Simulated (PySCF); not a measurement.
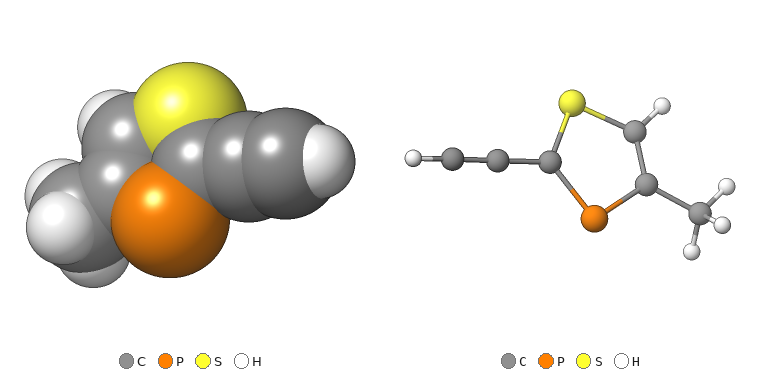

Two views of one molecule.

Computed geometry: GFN2-xTB optimisation. No frequency run is at hand to confirm it as a minimum.

Q: What is the molecular formula?

A: C₆H₅PS, 13 atoms: 6 carbon, 5 hydrogen, 1 phosphorus and 1 sulfur.

Q: Name functional groups in it.

A: Among them: alkyne.

Run time: the TDDFT CAM-B3LYP/def2-SVPD run behind this (13 atoms in its input) took 1.8 min of wall time on one thread (processor not recorded).
